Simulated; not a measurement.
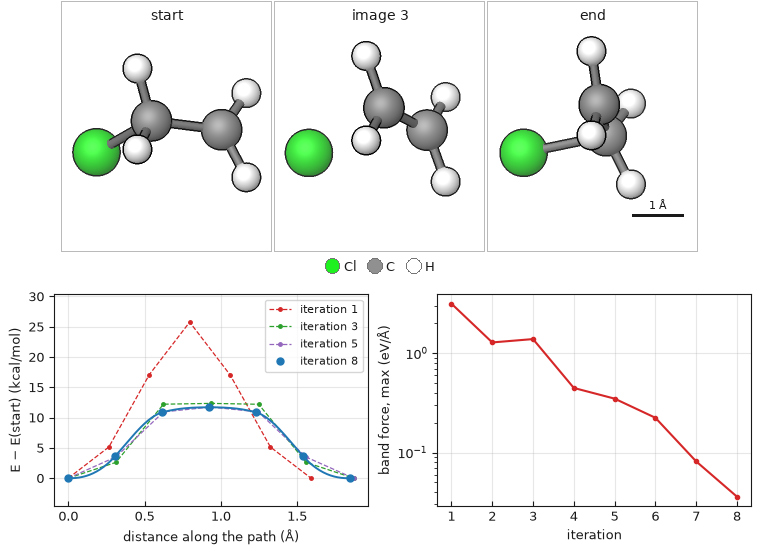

A nudged-elastic-band calculation for C2H4Cl (multiplicity 2). Images are numbered from 0 (start) to 6 (end). The plot follows the band through its iterations. Style: ball-and-stick. Shown at a tilt.

All numbers below come from UKS PBE0-D4/def2-SVP.

The input:
```yaml
crystal:
  periodic: [false, false, false]
  atoms:
    - {symbol: Cl, position_ang: [1.966479, 0.208534, -0.094330]}
    - {symbol: C, position_ang: [0.178208, 0.269626, -0.489142]}
    - {symbol: C, position_ang: [-0.596358, -0.351019, 0.580274]}
    - {symbol: H, position_ang: [0.087790, -0.248946, -1.441315]}
    - {symbol: H, position_ang: [-0.039941, 1.327604, -0.618842]}
    - {symbol: H, position_ang: [-0.864657, 0.218749, 1.460288]}
    - {symbol: H, position_ang: [-0.731521, -1.424449, 0.603068]}
basis:
  gaussian: {orbitals: def2-SVP}
magnetization: {spin_polarized: true, initial_magnetization: 1}
hamiltonian: {xc: pbe0, dispersion: d4}
neb:
  images: 5
  climbing: true
  max_iterations: 40
  initial_path: idpp
  final_atoms:
    - {symbol: Cl, position_ang: [1.786429, -0.276863, 0.808230]}
    - {symbol: C, position_ang: [-0.329164, 0.367842, -0.756205]}
    - {symbol: C, position_ang: [-0.022906, -0.272368, 0.518561]}
    - {symbol: H, position_ang: [-0.276053, -0.198082, -1.677012]}
    - {symbol: H, position_ang: [-0.409121, 1.445127, -0.819787]}
    - {symbol: H, position_ang: [-0.438474, 0.255555, 1.374368]}
    - {symbol: H, position_ang: [-0.310711, -1.321112, 0.551844]}
```

Launched with:
```bash
dft run in.yaml --threads 2 --pin off --events-out ev --progress --plain --max-ram 4352MiB
```

How did the profile develop, and is the result final?

Answer. The run is converged, with reservations. The band converged in 8 iterations. The largest component of the band force went from 3.2 to 0.036 eV/Å. The climbing image converged on the top of the path. Its curvatures weren't checked. The largest force component is 0.38 eV/Å at the start and 0.38 eV/Å at the end; unless such forces sit on atoms held in place, that end is no minimum, and the barrier measured from it can be far off. The first iteration put the highest image at 25.8 kcal/mol. The two ends have the same energy, and the highest point, image 3, lies 11.7 kcal/mol above the start.

Cost: the run behind this (7 atoms in its input) needed 71 s of wall time on 2 threads (processor not recorded). The program was a development build.
